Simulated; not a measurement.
# Calculations on SiH$_{2}$Cl$_{2}$ and related structures

### Relaxation

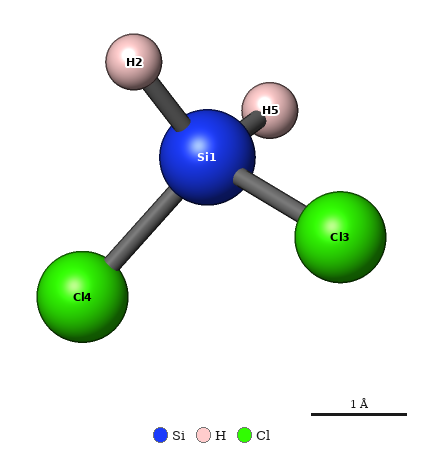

Starting structure of SiH2Cl2. A ball-and-stick model, seen at a tilt.

Method: RKS PBE0-D4/def2-TZVP.

Input
```yaml
crystal:
  periodic: [false, false, false]
  atoms:
    - {symbol: Si, position_ang: [-0.514414, -1.835113, -0.695935]}
    - {symbol: H, position_ang: [0.828543, -2.245540, -0.253410]}
    - {symbol: Cl, position_ang: [-0.347238, -0.460194, -2.204462]}
    - {symbol: Cl, position_ang: [-1.429446, -3.507164, -1.454363]}
    - {symbol: H, position_ang: [-1.387464, -1.300668, 0.360756]}
basis:
  gaussian: {orbitals: def2-TZVP}
hamiltonian: {xc: pbe0, dispersion: d4}
relax: {f_tol: 0.005, max_steps: 200}
```

> What does the optimiser find from here?

The energy falls by 0.011 eV in 4 geometry steps. Largest force component: 0.45 eV/Å at the start, 0.00056 eV/Å at the end. The largest move after the best rigid fit is that of Si1, 0.030 Å. Largest moves by element: Si 0.030 Å, H 0.022 Å, Cl 0.021 Å. Among the contacts that change: Si1–Cl3 2.048 → 2.040 Å. Bond angles that change, for instance: H2–Si1–H5 115.3° → 112.8°.

Step by step:

```csv
step,"E − E(0), eV","largest force component, eV/Å"
0,0.0000,0.4462
1,-0.0077,0.1281
2,-0.0108,0.0224
3,-0.0109,0.0083
4,-0.0109,0.0006
```

The structure at the end:

```xyz
5

Si   -0.5264   -1.8536   -0.7167
H     0.8227   -2.2247   -0.2488
Cl   -0.3383   -0.4518   -2.1873
Cl   -1.4385   -3.5240   -1.4520
H    -1.3695   -1.2946    0.3574
```

### Relaxation

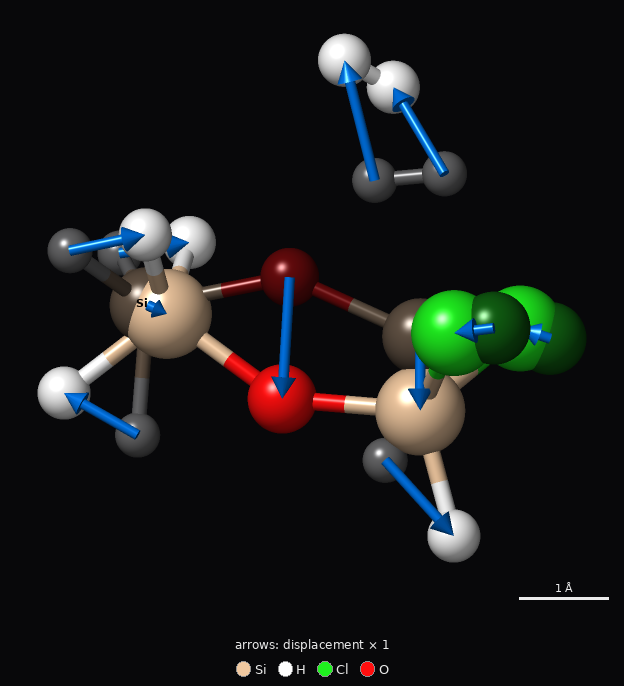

A relaxation of Si2H6OCl2 (started from a transition state, displaced along its imaginary mode). The starting structure is drawn faded, the final one solid; blue arrows show the displacements, at their true length. The two geometries are superimposed by the best rigid fit.

The picture is a ball-and-stick view, seen at a tilt.

Theory: RKS PBE0-D4/def2-TZVP.

Input
```yaml
crystal:
  periodic: [false, false, false]
  atoms:
    - {symbol: Si, position_ang: [-0.391904, -1.076789, -0.628391]}
    - {symbol: H, position_ang: [1.362837, -1.592604, -0.300204]}
    - {symbol: Cl, position_ang: [0.053012, -1.385689, -2.612661]}
    - {symbol: Cl, position_ang: [-0.828427, -2.890050, 0.354788]}
    - {symbol: H, position_ang: [-1.735973, -0.535648, -0.757652]}
    - {symbol: H, position_ang: [1.307057, -0.867664, 0.047206]}
    - {symbol: O, position_ang: [0.288727, 0.183943, 0.193825]}
    - {symbol: Si, position_ang: [0.036649, 1.724800, 0.803447]}
    - {symbol: H, position_ang: [0.973895, 2.674059, 0.132048]}
    - {symbol: H, position_ang: [-1.368647, 2.036489, 0.504702]}
    - {symbol: H, position_ang: [0.302772, 1.729254, 2.262993]}
basis:
  gaussian: {orbitals: def2-TZVP}
hamiltonian: {xc: pbe0, dispersion: d4}
relax: {f_tol: 0.005, max_steps: 200}
```

Describe the change and its energy.

The largest move after the best rigid fit is that of H6, 1.40 Å. Largest moves by element: H 1.40 Å, O 1.38 Å, Si 0.84 Å, Cl 0.47 Å. Some distances before and after: H6–O7 1.471 → 3.902 Å, Si1–H6 1.840 → 4.049 Å, Si1–H2 1.858 → 3.692 Å, Si1–Cl4 2.108 → 2.038 Å. Bond angles that change, for instance: H5–Si1–O7 98.1° → 109.9°, Cl4–Si1–O7 120.6° → 110.2°, Cl3–Si1–O7 120.4° → 110.1°. Over 46 accepted moves (55 points after the start) the energy falls by 39.7 kcal/mol. Largest force component: 1.8 eV/Å at the start, 0.00018 eV/Å at the end. The line search rejected the trial steps at points 11, 25, 27, 36, 38, 40, 42, 50 and more of the run, counted from 0. The forces were under the threshold at step 39 (counted from 0), but the run went on from there.

### Reaction

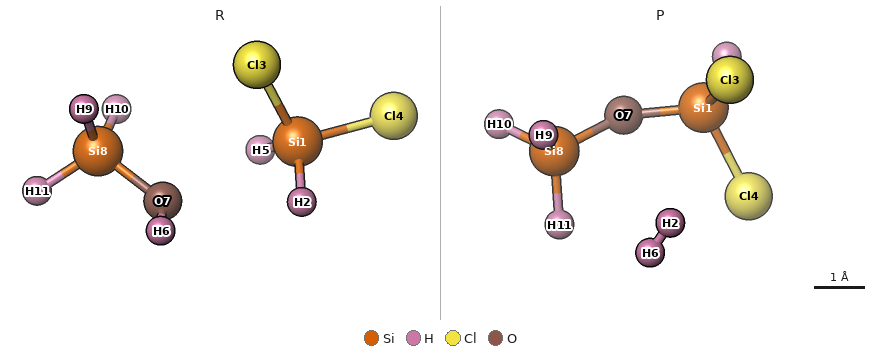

Reactant (R) and product (P) of one elementary step of Si$_{2}$H$_{6}$OCl$_{2}$. The picture is a ball-and-stick view, seen from a free direction.

Stationary points at PBE0-D4/def2-TZVP, single-point energies with CCSD(T)/CBS, B2PLYP, SPW92 (LDA), PBE-QIDH, PBE-D4, CCSD(T) (def2-TZVPP where no basis is named). The energies are electronic, without zero-point or thermal terms, and both ends are the minima reached downhill from the saddle, with any fragments still in contact. CCSD(T)/CBS stands for a frozen-core estimate: MP2 correlation extrapolated from def2-TZVPP and def2-QZVPP, CCSD(T) minus MP2 from the smaller set.

R:
```xyz
11

Si   -0.4950   -1.8314   -0.7193
H     0.7987   -2.2645   -0.1656
Cl   -0.1772   -0.4760   -2.2213
Cl   -1.3808   -3.4923   -1.5349
H    -1.4393   -1.2683    0.2583
H     1.6912    0.2112    1.0611
O     0.7497    0.3236    0.9219
Si    0.1987    1.8635    0.6555
H     0.8769    2.4915   -0.5079
H    -1.2520    1.7259    0.4001
H     0.4293    2.7170    1.8522
```

P:
```xyz
11

Si   -1.1887   -0.9919   -0.8057
H     2.4252   -0.9722   -0.0484
Cl    0.1508   -1.1786   -2.3335
Cl   -0.8338   -2.4727    0.5489
H    -2.5477   -1.1428   -1.3404
H     2.5797   -0.8093    0.6637
O    -1.0334    0.4464   -0.1086
Si   -0.0864    1.5379    0.6835
H     1.0391    1.9450   -0.1913
H    -0.9391    2.7070    0.9994
H     0.4343    0.9313    1.9324
```

Predict the saddle point between them and the barrier.

Answer. Counted by bonded pieces, R holds SiH₂Cl₂ + SiH₄O and P holds H₂ + Si₂H₄Cl₂O. From R over the saddle to P, bonds form: Si1–O7 (2.98 → 1.82 → 1.61 Å), H2–H6 (2.90 → 1.12 → 0.75 Å). Bonds break: Si1–H2 (1.47 → 1.66 → 3.69 Å), H6–O7 (0.96 → 1.14 → 3.90 Å). The saddle has one imaginary mode, 1271i cm⁻¹. With CCSD(T)/CBS the barrier is 1.58 eV from R and 2.62 eV from P, and P lies 1.03 eV below R.

```tsv
level	barrier from R (eV)	barrier from P (eV)	P less R (eV)
CCSD(T)/CBS	1.58	2.62	−1.03
B2PLYP	1.58	2.60	−1.02
SPW92 (LDA)	0.94	1.82	−0.88
PBE-QIDH	1.51	2.51	−0.99
PBE-D4	1.28	2.20	−0.92
CCSD(T)	1.61	2.61	−1.01
```

Against CCSD(T)/CBS, B2PLYP comes closest on the barrier from R (0.00 eV) and SPW92 (LDA) misses most (−0.64 eV).

Saddle geometry:

```xyz
11

Si   -0.3414   -1.2262   -0.6634
H     1.2505   -1.6006   -0.3566
Cl    0.0459   -1.3953   -2.6865
Cl   -0.8967   -2.9389    0.3516
H    -1.6612   -0.5586   -0.7313
H     1.2125   -0.5937    0.1246
O     0.3834    0.1709    0.2565
Si    0.0657    1.7274    0.8158
H     0.9788    2.6590    0.1175
H    -1.3501    2.0100    0.4975
H     0.3125    1.7460    2.2743
```

The saddle point in the same view, with dashed sticks for the bonds that form or break:

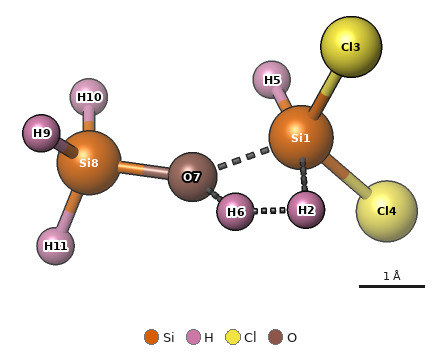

Limits of the set-up: the start holds two separate molecules, 2.8 Å apart at their closest, whose relative position is a soft coordinate.

### Reaction

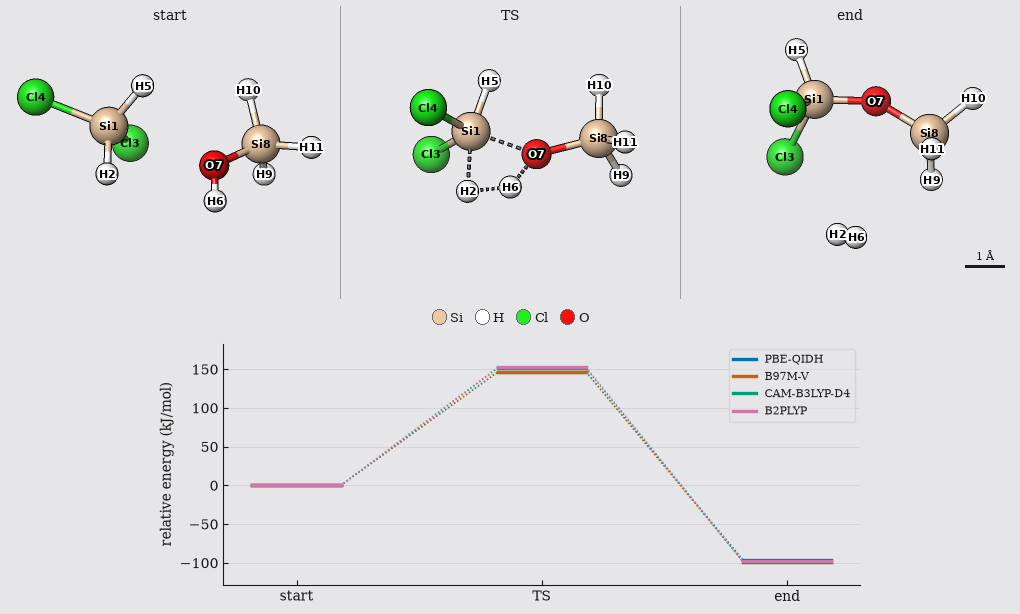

A reaction step of Si$_{2}$H$_{6}$OCl$_{2}$, with its energy diagram. A ball-and-stick model, seen at a tilt. Dashed sticks mark bonds that form or break.

Stationary points at PBE0-D4/def2-TZVP, single-point energies with PBE-QIDH, B97M-V, CAM-B3LYP-D4, B2PLYP (def2-TZVPP where no basis is named). The energies are electronic, without zero-point or thermal terms, and both ends are the minima reached downhill from the saddle, with any fragments still in contact.

Question: What happens, and what does it cost?

Answer: Counted by bonded pieces, the start holds SiH₂Cl₂ + SiH₄O and the end holds H₂ + Si₂H₄Cl₂O. From the start over the saddle to the end, bonds form: Si1–O7 (2.98 → 1.82 → 1.61 Å), H2–H6 (2.90 → 1.12 → 0.75 Å). Bonds break: Si1–H2 (1.47 → 1.66 → 3.69 Å), H6–O7 (0.96 → 1.14 → 3.90 Å). The saddle has one imaginary mode, 1271i cm⁻¹. With PBE-QIDH the barrier is 146.1 kJ/mol from the start and 241.9 kJ/mol from the end, and the end lies 95.8 kJ/mol below the start.

| level | barrier from the start (kJ/mol) | barrier from the end (kJ/mol) | the end less the start (kJ/mol) |
| --- | --- | --- | --- |
| PBE-QIDH | 146.1 | 241.9 | −95.8 |
| B97M-V | 146.8 | 245.3 | −98.4 |
| CAM-B3LYP-D4 | 151.2 | 249.8 | −98.6 |
| B2PLYP | 152.8 | 250.9 | −98.1 |

Limits of the set-up: the start holds two separate molecules, 2.8 Å apart at their closest, whose relative position is a soft coordinate.

Time and hardware: 26 of the runs behind this (inputs of 5 to 11 atoms) took 1.8 s to 5.1 min of wall time each (median 8.5 s), on 8 threads (processor not recorded). Of these: PBE-D4/def2-TZVPP (3 runs, 11 atoms), 2.7 to 2.9 s each; CAM-B3LYP-D4/def2-TZVPP (3 runs, 11 atoms), 5.5 to 6.5 s each; PBE0-D4/def2-TZVP relaxation (5 atoms), 6.5 s; CCSD(T)/def2-TZVPP (3 runs, 11 atoms), 2.4 to 2.7 min each; PBE0-D4/def2-TZVP vibrational analysis (3 runs, 11 atoms), 3.1 to 4.2 min each; PBE0-D4/def2-TZVP (11 atoms), 5.1 min. This isn't a like-for-like benchmark. The program was a development build.
